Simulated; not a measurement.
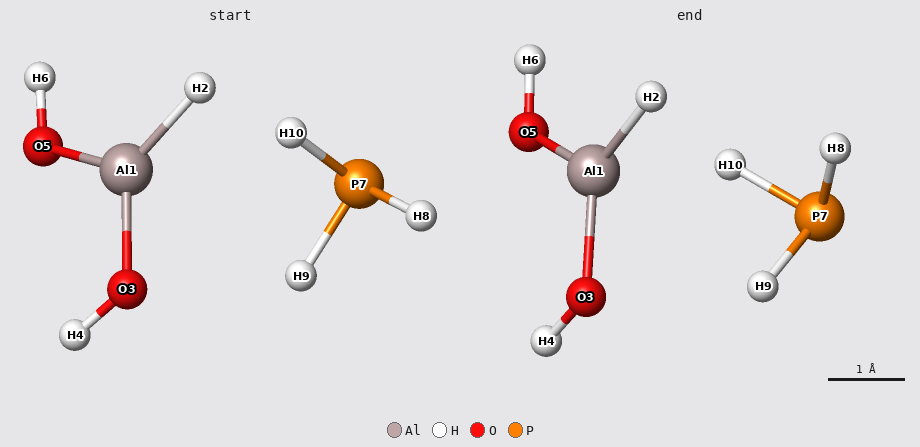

The structure of AlPH6O2 before (left) and after (right) a relaxation, at one scale.

Style: ball-and-stick. Shown at a tilt.

The run was meant to prepare an end point of a later path (reaction) calculation, from a guessed geometry; whether the relaxed structure still is that end point isn't judged here.

These are results of an electronic-structure code, RKS PBE/6-31G*, not measurements.

Input file:
```yaml
crystal:
  periodic: [false, false, false]
  atoms:
    - { symbol: Al, position_ang: [0.055807, -0.399482, 0.136038] }
    - { symbol: H, position_ang: [-0.170083, -0.381882, 1.688423] }
    - { symbol: O, position_ang: [1.672089, -0.378815, -0.470709] }
    - { symbol: H, position_ang: [1.75677, -0.490616, -1.438401] }
    - { symbol: O, position_ang: [-1.238851, -0.4429, -1.012721] }
    - { symbol: H, position_ang: [-2.144943, -0.514303, -0.662036] }
    - { symbol: P, position_ang: [-0.030145, 2.885491, 1.292327] }
    - { symbol: H, position_ang: [1.161072, 2.887144, 2.096492] }
    - { symbol: H, position_ang: [0.715365, 2.662799, 0.081449] }
    - { symbol: H, position_ang: [-0.221981, 1.483364, 1.515939] }
basis:
  gaussian: { orbitals: "6-31G*" }
hamiltonian:
  xc: pbe
relax:
  f_tol: 0.03
  max_steps: 50
```

Run as
```bash
dft run input.yaml --threads 1 --pin off --max-ram 2048MiB --backend cpu --events-out ev --progress --plain --runs-dir out
```

Q: What changed between the two?

A: After 19 accepted moves (22 points after the start) the energy has fallen by 4.68 kcal/mol. Largest force component: 0.46 eV/Å at the start, 0.0088 eV/Å at the end. The line search rejected the trial steps at points 7, 16, 21 of the run, counted from 0. The largest move after the best rigid fit is that of H10, 1.43 Å. By element the largest moves are H 1.43 Å, P 0.43 Å, O 0.39 Å, Al 0.19 Å. Near-neighbour distances that change, for instance: Al1–H10 2.351 → 2.873 Å, Al1–P7 3.484 → 3.535 Å, Al1–H2 1.569 → 1.591 Å, P7–H10 1.433 → 1.440 Å. Among the angles between lasting bonds that change: Al1–O3–H4 115.3° → 117.3°.

Cost: the PBE/6-31G* relaxation behind this (10 atoms in its input) took 1.8 min (wall time) on one thread of Arm Neoverse N1, with a peak memory of 0.13 GiB. The host was shared, and the program was a development build.
